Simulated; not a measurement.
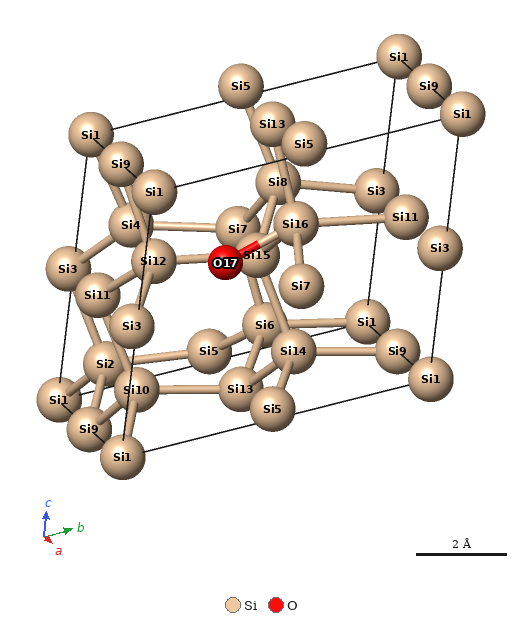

Figure 1. The starting structure (ball-and-stick view of the cell of the calculation, seen slightly off an axis; atoms are numbered from 1 in the order of the input). An atom can appear more than once, as a periodic image.

# Molecular dynamics of Si₁₆O (part 1 of 3)

- system: Si₁₆O (defect cell, 17 atoms in the cell)
- method: DFT PBE-D3(BJ), scalar-relativistic, plane waves, PAW, PAW set soft_1, spin-polarised

It belongs to a series of runs on one base structure; here: dynamics from the start. Figures and captions count atoms from 1; the log counts them from 0 in places.

Input file
```yaml
accuracy: low
crystal:
  lattice:
    - [0.0, 5.43, 5.43]
    - [5.43, 0.0, 5.43]
    - [5.43, 5.43, 0.0]
  atoms:
    - { symbol: Si, position: [-0.00482726, 0.0063099, -0.00084431] }
    - { symbol: Si, position: [0.12665043, 0.11636203, 0.13061983] }
    - { symbol: Si, position: [0.00570634, -0.01810411, 0.5022416] }
    - { symbol: Si, position: [0.07138358, 0.15896587, 0.63011948] }
    - { symbol: Si, position: [-0.0113117, 0.49031895, 0.03741308] }
    - { symbol: Si, position: [0.13057673, 0.63252074, 0.1271351] }
    - { symbol: Si, position: [0.02241436, 0.52938987, 0.49616253] }
    - { symbol: Si, position: [0.11887304, 0.62269724, 0.66432581] }
    - { symbol: Si, position: [0.50104955, -0.00038933, -0.00118097] }
    - { symbol: Si, position: [0.61945764, 0.114762, 0.1399684] }
    - { symbol: Si, position: [0.50137196, -0.02581538, 0.51267111] }
    - { symbol: Si, position: [0.6256018, 0.11899919, 0.62493884] }
    - { symbol: Si, position: [0.50446748, 0.49007533, 0.00646943] }
    - { symbol: Si, position: [0.61454596, 0.62584693, 0.13343735] }
    - { symbol: Si, position: [0.47756794, 0.4971625, 0.50454503] }
    - { symbol: Si, position: [0.64397525, 0.57540061, 0.63621839] }
    - { symbol: O, position: [0.808726, 0.31590154, 0.60196789] }
magnetization:
  spin_polarized: true
basis:
  ecutwfc: 420.0
kpoints:
  mp_grid: { grid: [2, 2, 2] }
hamiltonian:
  xc: pbe
  dispersion: d3bj
  pseudopotentials: { kind: paw, paw: { folder: soft_1 } }
scf:
  occupations: { method: fermi_dirac, width: 0.05 }
  lower_state_search: "off"
md:
  timestep: 1
  n_steps: 170
  ensemble: nvt_langevin
  temperature: 900.0
  initial_velocities: maxwell_boltzmann
  seed: 336460
  friction: 0.01
```

Machine: 1 thread of Intel Xeon @ 2.60GHz (Ice Lake), 24 GiB of memory available, shared host.

Run as:
```bash
dft run input.yaml --threads 1 --pin off --max-ram 3072MiB --backend cpu --events-out ev --progress --plain --runs-dir out
```

Output
```
Warning: md: disabling space-group detection — thermal motion breaks the input geometry's symmetry, so no spatial operation reduces the k-mesh or symmetrises the density; time reversal is kept, so that k and −k are solved as one point where they differ and the mesh holds both, and exact exchange and, on two spinor components, a DFT+U term hold to it where the run has them: on two components no moment then forms, and a state that bears one, which a typed moment (crystal.atoms[].spin; refused beside efield: under a hybrid functional) reaches, can lie lower, under hf by electronvolts; crystal.symmetry.detect: false (a key that needs symmetry detection or time reversal refuses this as the deck is read) with time_reversal: false beside it drops time reversal too
Engine: dft, x86_64-unknown-linux-gnu
Pseudopotentials: kind: paw
Pseudopotential: Si, paw, valence charge 4, recommended cutoff 420 eV (normal), [file]
Pseudopotential: O, paw, valence charge 6, recommended cutoff 420 eV (normal), [file]
Functional definition: PBE
  parameter kappa = 0.804
  parameter beta = 0.06672455060314922
  exchange = pbe_x(kappa = kappa, mu = beta*pi^2/3)
  correlation = pbe_c(beta = beta)
Crystal: 17 atoms, lattice volume = 320.206 Å³
Basis set: ecut = 420 eV, 6231 PW (Γ), exchange–correlation on 108×108×108 points (8 copies of the dense FFT grid, shifted against one another)
Bands: 52, of which v1, the nominal top of the filled ones, is band 35 counted from 1 (34 counted from 0)
Symmetry: 1 space group operations
k-points: 8
Non-local potential: Si, projectors of the file, l = 0: 2, l = 1: 2, l = 2: 1
Non-local potential: O, projectors of the file, l = 0: 2, l = 1: 2, l = 2: 1
PAW form: soft (Blöchl's): semilocal exchange-correlation on the pseudo side does not see the compensation charge
PAW one-centre angular grid: Si, 110 points (default); XC on 64 Gauss nodes
PAW one-centre angular grid: O, 110 points (default); XC on 64 Gauss nodes
Initial density: superposition of atomic densities (chi_scale 0.1, normalization cell, long waves kept (reshape's long-wave potential 0.48 eV rms))
Initial wavefunctions: pseudopotential atomic-orbital guess
Functional: x = pbe(κ = 0.804, μ = 0.2195149727645171), c = pbe(β = 0.06672455060314922)
SCF iter   1: F=—  HF=-10748.703930 eV  |F-HF|=—  |Δ(HF+E_count)|=         —  Δρ=4.78e-2 (↑4.78e-2 ↓4.78e-2)  dr2=5.16e1  dr2_m=0.00e0  M=0.000 μB ∫|m|=0.000 μB  β_m=0.30  ethr=3.10e-3  ⟨swp⟩=10.5  Hψ=2570  notcnv=0  defer=9
preconditioner: auto → Kerker (q_TF=auto, 2.118 Å⁻¹)  [metal: Δε(μ)=0.058 eV  Ē_g=8.183 eV  σ=0.050 eV  W_gap=0.27  n_scr=58 (ndim 8)  ℏωp=17.4 eV  f_vac=0.000  D(μ)=5.11/eV (n_scr^D=26)]
spin=Collinear: Kerker preconditioning applied to the charge; magnetization (m = ρ↑ − ρ↓) channel mixes plain (no charge-response kernel on spin).
SCF iter   2: F=—  HF=-10743.689578 eV  |F-HF|=—  |Δ(HF+E_count)|=    5.01e0  Δρ=2.08e-2 (↑2.08e-2 ↓2.08e-2)  dr2=7.24e0  dr2_m=0.00e0  M=0.000 μB ∫|m|=0.000 μB  β_m=0.32  ethr=3.10e-3  ⟨swp⟩=4.8  Hψ=1356  notcnv=0  defer=46
preconditioner: auto → Resta (q_TF=auto, 2.118 Å⁻¹)  ε∞=5.6  [insulator: Δε(μ)=0.366 eV  Ē_g=7.992 eV  σ=0.050 eV  W_gap=0.95  n_scr=58 (ndim 8)  ℏωp=17.1 eV  f_vac=0.000  D(μ)=0.35/eV (n_scr^D=0)  ε∞_Penn≈5.6]
spin=Collinear: Resta preconditioning applied to the charge; magnetization (m = ρ↑ − ρ↓) channel mixes plain (no charge-response kernel on spin).
SCF iter   3: F=—  HF=-10742.690587 eV  |F-HF|=—  |Δ(HF+E_count)|=   9.99e-1  Δρ=1.36e-2 (↑1.36e-2 ↓1.36e-2)  dr2=3.41e0  dr2_m=0.00e0  M=0.000 μB ∫|m|=0.000 μB  β_m=0.54  ethr=3.10e-3  ⟨swp⟩=3.2  Hψ=834  notcnv=0  defer=51
SCF iter   4: F=—  HF=-10733.382439 eV  |F-HF|=—  |Δ(HF+E_count)|=    9.31e0  Δρ=1.91e-2 (↑1.58e-2 ↓1.91e-2)  dr2=8.73e-1  dr2_m=8.15e-1  M=8.518 μB ∫|m|=8.518 μB  ethr=3.10e-3  ⟨swp⟩=3.1  Hψ=783  notcnv=0  defer=51
Mixer restart at iter 4: flushing history
SCF iter   5: F=—  HF=-10740.754046 eV  |F-HF|=—  |Δ(HF+E_count)|=         —  Δρ=1.49e-2 (↑1.47e-2 ↓1.49e-2)  dr2=1.48e-1  dr2_m=6.24e-1  M=0.702 μB ∫|m|=0.806 μB  β_m=0.54  ethr=1.25e-3  ⟨swp⟩=5.1  Hψ=1571  notcnv=0  defer=87
SCF iter   6: F=—  HF=-10741.592506 eV  |F-HF|=—  |Δ(HF+E_count)|=   8.38e-1  Δρ=8.98e-3 (↑7.20e-3 ↓8.98e-3)  dr2=5.07e-2  dr2_m=1.82e-1  M=0.253 μB ∫|m|=0.393 μB  β_m=0.77  ethr=2.12e-4  ⟨swp⟩=3.1  Hψ=1627  notcnv=0  defer=93
SCF iter   7: F=—  HF=-10741.960729 eV  |F-HF|=—  |Δ(HF+E_count)|=   3.68e-1  Δρ=5.36e-3 (↑5.36e-3 ↓4.36e-3)  dr2=2.92e-1  dr2_m=2.53e-3  M=0.023 μB ∫|m|=0.097 μB  β_m=0.60  ethr=7.24e-5  ⟨swp⟩=3.1  Hψ=1805  notcnv=0  defer=96
Mixer restart at iter 7: flushing history
SCF iter   8: F=—  HF=-10741.914992 eV  |F-HF|=—  |Δ(HF+E_count)|=         —  Δρ=3.73e-4 (↑3.73e-4 ↓3.73e-4)  dr2=2.53e-3  dr2_m=0.00e0  M=0.000 μB ∫|m|=0.000 μB  β_m=0.60  ethr=7.24e-5  ⟨swp⟩=5.1  Hψ=1228  notcnv=0  defer=36
SCF iter   9: F=—  HF=-10741.915356 eV  |F-HF|=—  |Δ(HF+E_count)|=   3.64e-4  Δρ=2.18e-4 (↑2.18e-4 ↓2.18e-4)  dr2=7.21e-4  dr2_m=0.00e0  M=0.000 μB ∫|m|=0.000 μB  β_m=0.68  ethr=3.61e-6  ⟨swp⟩=2.0  Hψ=753  notcnv=0  defer=39
SCF iter  10: F=—  HF=-10741.915625 eV  |F-HF|=—  |Δ(HF+E_count)|=   2.69e-4  Δρ=1.67e-4 (↑1.67e-4 ↓1.67e-4)  dr2=3.80e-4  dr2_m=0.00e0  M=0.000 μB ∫|m|=0.000 μB  β_m=0.69  ethr=1.03e-6  ⟨swp⟩=2.0  Hψ=637  notcnv=0  defer=39
SCF iter  11: F=—  HF=-10741.915724 eV  |F-HF|=—  |Δ(HF+E_count)|=   9.88e-5  Δρ=3.53e-5 (↑3.53e-5 ↓3.53e-5)  dr2=2.18e-5  dr2_m=0.00e0  M=0.000 μB ∫|m|=0.000 μB  β_m=0.76  ethr=5.43e-7  ⟨swp⟩=2.0  Hψ=633  notcnv=0  defer=39
SCF iter  12: F=—  HF=-10741.915696 eV  |F-HF|=—  |Δ(HF+E_count)|=   2.84e-5  Δρ=7.91e-6 (↑7.91e-6 ↓7.91e-6)  dr2=1.06e-6  dr2_m=0.00e0  M=0.000 μB ∫|m|=0.000 μB  β_m=0.88  ethr=3.11e-8  ⟨swp⟩=2.0  Hψ=629  notcnv=0  defer=39
SCF iter  13: F=-10741.915697 eV  HF=-10741.915697 eV  |F-HF|=6.01e-9  |Δ(HF+E_count)|=   1.09e-6  Δρ=1.42e-6 (↑1.42e-6 ↓1.42e-6)  dr2=4.32e-8  dr2_m=0.00e0  M=0.000 μB ∫|m|=0.000 μB  ethr=1.43e-10  ⟨swp⟩=3.1  Hψ=1590  notcnv=0
WARN: dispersion: an atom stands within reach of a switch of its C6 between two reference coordination numbers of its element: through that C6 alone, e_disp changes by 0.025 eV or more while the distances to its neighbours run over a stretch of 0.05 Å that contains this geometry (sites counted from 0 in the run's list of atoms or, in a supercell that it derives, in that cell's: here a list of 17) — site 10 (Si): coordination number 3.502 (about 3.31 to 3.69 with every neighbour 0.05 Å farther or nearer), switch near 3.404 between the references 3.868 (weight 0.67) and 2.941 (weight 0.33), e_disp changing by some 0.04 eV. This is how the published method behaves, and the energy and the forces stay consistent. Where you compare this geometry's total energy with another's, compare their components.e_disp too, and, where the geometries are yours to choose, keep both on one side of the switch, which a site's coordination number tells: a relaxation that ends in reach of it can search the other side under relax.adjacent_minimum: search, except where no move that the cell, the constraints and the symmetry allow carries the atom there
SCF 1 converged in 13 iterations: F = -10741.915697 eV  dr2 = 4.32e-8
  greatest PAW one-centre occupation: 0.878 electrons in one spin orbital (limit 2), on the O atom at site 16 (counted from 0), in its partial waves of l = 0
md step     0: t =     0.00 fs  T =   847.1 K  F+E_penalty+E_count = -10741.91569667 eV  E_kin = 1.861344 eV  (13 SCF iters)
Initial density: handed on by an earlier stage of this run
Initial wavefunctions: those handed on with the density
iter 1 solved again at ethr=3.89e-6 eV; its pass at ethr=3.10e-3 eV (dr2=2.72e-3 eV) is discarded
SCF iter   1: F=—  HF=-10741.907603 eV  |F-HF|=—  |Δ(HF+E_count)|=         —  Δρ=5.12e-4 (↑5.12e-4 ↓5.12e-4)  dr2=3.35e-3  dr2_m=0.00e0  M=0.000 μB ∫|m|=0.000 μB  β_m=0.30  ethr=3.89e-6  ⟨swp⟩=5.5  Hψ=2017  notcnv=0  defer=2
preconditioner: auto → Resta (q_TF=auto, 2.118 Å⁻¹)  ε∞=5.6  [insulator: Δε(μ)=0.277 eV  Ē_g=7.973 eV  σ=0.050 eV  W_gap=0.88  n_scr=58 (ndim 8)  ℏωp=17.1 eV  f_vac=0.000  D(μ)=0.70/eV (n_scr^D=0)  ε∞_Penn≈5.6]
spin=Collinear: Resta preconditioning applied to the charge; magnetization (m = ρ↑ − ρ↓) channel mixes plain (no charge-response kernel on spin).
SCF iter   2: F=—  HF=-10741.907158 eV  |F-HF|=—  |Δ(HF+E_count)|=   4.45e-4  Δρ=3.49e-4 (↑3.49e-4 ↓3.49e-4)  dr2=1.39e-3  dr2_m=0.00e0  M=0.000 μB ∫|m|=0.000 μB  β_m=0.56  ethr=3.89e-6  ⟨swp⟩=1.0  Hψ=424  notcnv=0  defer=1
SCF iter   3: F=—  HF=-10741.906931 eV  |F-HF|=—  |Δ(HF+E_count)|=   2.27e-4  Δρ=1.46e-4 (↑1.46e-4 ↓1.46e-4)  dr2=2.24e-4  dr2_m=0.00e0  M=0.000 μB ∫|m|=0.000 μB  β_m=0.49  ethr=1.99e-6  ⟨swp⟩=2.4  Hψ=606  notcnv=0  defer=1
SCF iter   4: F=—  HF=-10741.906898 eV  |F-HF|=—  |Δ(HF+E_count)|=   3.26e-5  Δρ=3.51e-5 (↑3.51e-5 ↓3.51e-5)  dr2=1.36e-5  dr2_m=0.00e0  M=0.000 μB ∫|m|=0.000 μB  β_m=0.65  ethr=3.20e-7  ⟨swp⟩=2.0  Hψ=681  notcnv=0  defer=1
SCF iter   5: F=—  HF=-10741.906868 eV  |F-HF|=—  |Δ(HF+E_count)|=   3.03e-5  Δρ=7.40e-6 (↑7.40e-6 ↓7.40e-6)  dr2=8.39e-7  dr2_m=0.00e0  M=0.000 μB ∫|m|=0.000 μB  β_m=0.74  ethr=1.95e-8  ⟨swp⟩=2.4  Hψ=611  notcnv=0  defer=1
SCF iter   6: F=-10741.906868 eV  HF=-10741.906868 eV  |F-HF|=3.34e-8  |Δ(HF+E_count)|=   1.92e-7  Δρ=1.85e-6 (↑1.85e-6 ↓1.85e-6)  dr2=5.97e-8  dr2_m=0.00e0  M=0.000 μB ∫|m|=0.000 μB  ethr=1.43e-10  ⟨swp⟩=3.0  Hψ=1476  notcnv=0
WARN: dispersion: an atom stands within reach of a switch of its C6 between two reference coordination numbers of its element: through that C6 alone, e_disp changes by 0.025 eV or more while the distances to its neighbours run over a stretch of 0.05 Å that contains this geometry (sites counted from 0 in the run's list of atoms or, in a supercell that it derives, in that cell's: here a list of 17) — site 10 (Si): coordination number 3.499 (about 3.31 to 3.69 with every neighbour 0.05 Å farther or nearer), switch near 3.404 between the references 3.868 (weight 0.67) and 2.941 (weight 0.33), e_disp changing by some 0.05 eV. This is how the published method behaves, and the energy and the forces stay consistent. Where you compare this geometry's total energy with another's, compare their components.e_disp too, and, where the geometries are yours to choose, keep both on one side of the switch, which a site's coordination number tells: a relaxation that ends in reach of it can search the other side under relax.adjacent_minimum: search, except where no move that the cell, the constraints and the symmetry allow carries the atom there
SCF 2 converged in 6 iterations: F = -10741.906868 eV  dr2 = 5.97e-8
[...]
md step     1: t =     1.00 fs  T =   843.4 K  F+E_penalty+E_count = -10741.90686789 eV  E_kin = 1.853257 eV  (6 SCF iters)
[... from here on the SCF iterations and repeated set-up lines of each step are left out, up to the last step ...]
md step     2: t =     2.00 fs  T =   808.3 K  F+E_penalty+E_count = -10741.87974806 eV  E_kin = 1.776143 eV  (6 SCF iters)
md step     3: t =     3.00 fs  T =   772.8 K  F+E_penalty+E_count = -10741.83576846 eV  E_kin = 1.698234 eV  (6 SCF iters)
md step     4: t =     4.00 fs  T =   742.3 K  F+E_penalty+E_count = -10741.77608597 eV  E_kin = 1.631210 eV  (6 SCF iters)
md step     5: t =     5.00 fs  T =   733.6 K  F+E_penalty+E_count = -10741.70052127 eV  E_kin = 1.611968 eV  (6 SCF iters)
md step     6: t =     6.00 fs  T =   738.7 K  F+E_penalty+E_count = -10741.60815615 eV  E_kin = 1.623134 eV  (6 SCF iters)
md step     7: t =     7.00 fs  T =   610.6 K  F+E_penalty+E_count = -10741.50692962 eV  E_kin = 1.341772 eV  (6 SCF iters)
md step     8: t =     8.00 fs  T =   615.9 K  F+E_penalty+E_count = -10741.40126218 eV  E_kin = 1.353336 eV  (6 SCF iters)
md step     9: t =     9.00 fs  T =   592.8 K  F+E_penalty+E_count = -10741.28703316 eV  E_kin = 1.302720 eV  (7 SCF iters)
md step    10: t =    10.00 fs  T =   542.5 K  F+E_penalty+E_count = -10741.17132746 eV  E_kin = 1.192159 eV  (6 SCF iters)
md step    11: t =    11.00 fs  T =   509.2 K  F+E_penalty+E_count = -10741.05870122 eV  E_kin = 1.118852 eV  (6 SCF iters)
md step    12: t =    12.00 fs  T =   507.9 K  F+E_penalty+E_count = -10740.95005118 eV  E_kin = 1.115980 eV  (6 SCF iters)
md step    13: t =    13.00 fs  T =   467.0 K  F+E_penalty+E_count = -10740.85289497 eV  E_kin = 1.026285 eV  (6 SCF iters)
md step    14: t =    14.00 fs  T =   455.5 K  F+E_penalty+E_count = -10740.77289378 eV  E_kin = 1.000931 eV  (6 SCF iters)
md step    15: t =    15.00 fs  T =   447.8 K  F+E_penalty+E_count = -10740.70780321 eV  E_kin = 0.984107 eV  (6 SCF iters)
md step    16: t =    16.00 fs  T =   445.4 K  F+E_penalty+E_count = -10740.65482670 eV  E_kin = 0.978785 eV  (6 SCF iters)
md step    17: t =    17.00 fs  T =   382.8 K  F+E_penalty+E_count = -10740.62279571 eV  E_kin = 0.841190 eV  (6 SCF iters)
md step    18: t =    18.00 fs  T =   421.4 K  F+E_penalty+E_count = -10740.61356888 eV  E_kin = 0.925997 eV  (6 SCF iters)
md step    19: t =    19.00 fs  T =   437.2 K  F+E_penalty+E_count = -10740.61652466 eV  E_kin = 0.960634 eV  (6 SCF iters)
md step    20: t =    20.00 fs  T =   432.1 K  F+E_penalty+E_count = -10740.63218667 eV  E_kin = 0.949541 eV  (6 SCF iters)
md step    21: t =    21.00 fs  T =   426.3 K  F+E_penalty+E_count = -10740.65971165 eV  E_kin = 0.936810 eV  (6 SCF iters)
md step    22: t =    22.00 fs  T =   461.8 K  F+E_penalty+E_count = -10740.69259839 eV  E_kin = 1.014829 eV  (6 SCF iters)
md step    23: t =    23.00 fs  T =   507.6 K  F+E_penalty+E_count = -10740.72881520 eV  E_kin = 1.115410 eV  (6 SCF iters)
md step    24: t =    24.00 fs  T =   500.7 K  F+E_penalty+E_count = -10740.76677958 eV  E_kin = 1.100330 eV  (6 SCF iters)
md step    25: t =    25.00 fs  T =   534.2 K  F+E_penalty+E_count = -10740.80671418 eV  E_kin = 1.173771 eV  (6 SCF iters)
preconditioner: auto → Resta (q_TF=auto, 2.118 Å⁻¹)  ε∞=5.6  [insulator: Δε(μ)=0.142 eV  Ē_g=7.956 eV  σ=0.050 eV  W_gap=0.61  n_scr=58 (ndim 8)  ℏωp=17.1 eV  f_vac=0.000  D(μ)=1.82/eV (n_scr^D=8)  ε∞_Penn≈5.6]
spin=Collinear: Resta preconditioning applied to the charge; magnetization (m = ρ↑ − ρ↓) channel mixes plain (no charge-response kernel on spin).
WARN: dispersion: an atom stands within reach of a switch of its C6 between two reference coordination numbers of its element: through that C6 alone, e_disp changes by 0.025 eV or more while the distances to its neighbours run over a stretch of 0.05 Å that contains this geometry (sites counted from 0 in the run's list of atoms or, in a supercell that it de
[...]
preconditioner: auto → Kerker (q_TF=auto, 2.118 Å⁻¹)  [metal: Δε(μ)=0.065 eV  Ē_g=7.943 eV  σ=0.050 eV  W_gap=0.31  n_scr=58 (ndim 8)  ℏωp=17.1 eV  f_vac=0.000  D(μ)=2.33/eV (n_scr^D=8)]
spin=Collinear: Kerker preconditioning applied to the charge; magnetization (m = ρ↑ − ρ↓) channel mixes plain (no charge-response kernel on spin).
SCF iter   2: F=—  HF=-10741.845442 eV  |F-HF|=—  |Δ(HF+E_count)|=   9.69e-4  Δρ=4.34e-4 (↑4.34e-4 ↓4.34e-4)  dr2=3.03e-3  dr2_m=0.00e0  M=0.000 μB ∫|m|=0.000 μB  β_m=0.47  ethr=9.52e-6  ⟨swp⟩=1.4  Hψ=422  notcnv=0
SCF iter   3: F=—  HF=-10741.844912 eV  |F-HF|=—  |Δ(HF+E_count)|=   5.30e-4  Δρ=1.60e-4 (↑1.60e-4 ↓1.60e-4)  dr2=4.39e-4  dr2_m=0.00e0  M=0.000 μB ∫|m|=0.000 μB  β_m=0.54  ethr=4.32e-6  ⟨swp⟩=2.0  Hψ=575  notcnv=0
SCF iter   4: F=—  HF=-10741.844842 eV  |F-HF|=—  |Δ(HF+E_count)|=   7.01e-5  Δρ=3.18e-5 (↑3.18e-5 ↓3.18e-5)  dr2=2.05e-5  dr2_m=0.00e0  M=0.000 μB ∫|m|=0.000 μB  β_m=0.77  ethr=6.27e-7  ⟨swp⟩=2.0  Hψ=603  notcnv=0
SCF iter   5: F=—  HF=-10741.844805 eV  |F-HF|=—  |Δ(HF+E_count)|=   3.62e-5  Δρ=1.39e-5 (↑1.39e-5 ↓1.39e-5)  dr2=2.84e-6  dr2_m=0.00e0  M=0.000 μB ∫|m|=0.000 μB  β_m=0.88  ethr=2.93e-8  ⟨swp⟩=2.0  Hψ=689  notcnv=0
SCF iter   6: F=—  HF=-10741.844805 eV  |F-HF|=—  |Δ(HF+E_count)|=   1.19e-7  Δρ=2.49e-6 (↑2.49e-6 ↓2.49e-6)  dr2=1.47e-7  dr2_m=0.00e0  M=0.000 μB ∫|m|=0.000 μB  β_m=0.94  ethr=4.06e-9  ⟨swp⟩=2.0  Hψ=690  notcnv=0
SCF iter   7: F=-10741.844805 eV  HF=-10741.844805 eV  |F-HF|=3.24e-9  |Δ(HF+E_count)|=   2.51e-8  Δρ=9.20e-7 (↑9.20e-7 ↓9.20e-7)  dr2=1.35e-8  dr2_m=0.00e0  M=0.000 μB ∫|m|=0.000 μB  ethr=1.43e-10  ⟨swp⟩=4.0  Hψ=1180  notcnv=0
WARN: dispersion: an atom stands within reach of a switch of its C6 between two reference coordination numbers of its element: through that C6 alone, e_disp changes by 0.025 eV or more while the distances to its neighbours run over a stretch of 0.05 Å that contains this geometry (sites counted from 0 in the run's list of atoms or, in a supercell that it derives, in that cell's: here a list of 17) — site 10 (Si): coordination number 3.674 (about 3.50 to 3.85 with every neighbour 0.05 Å farther or nearer), switch near 3.404 between the references 3.868 (weight 0.88) and 2.941 (weight 0.12), e_disp changing by some 0.03 eV. This is how the published method behaves, and the energy and the forces stay consistent. Where you compare this geometry's total energy with another's, compare their components.e_disp too, and, where the geometries are yours to choose, keep both on one side of the switch, which a site's coordination number tells: a relaxation that ends in reach of it can search the other side under relax.adjacent_minimum: search, except where no move that the cell, the constraints and the symmetry allow carries the atom there
SCF 171 converged in 7 iterations: F = -10741.844805 eV  dr2 = 1.35e-8
md step   170: t =   170.00 fs  T =   927.2 K  F+E_penalty+E_count = -10741.84480518 eV  E_kin = 2.037447 eV  (7 SCF iters)
```

The PBE-D3(BJ) dynamics run behind this (17 atoms in its input) needed 14 min (wall time) on one thread of Intel Xeon at 2.6 GHz (Ice Lake). The machine was shared, so the time is rough. The program was a development build.
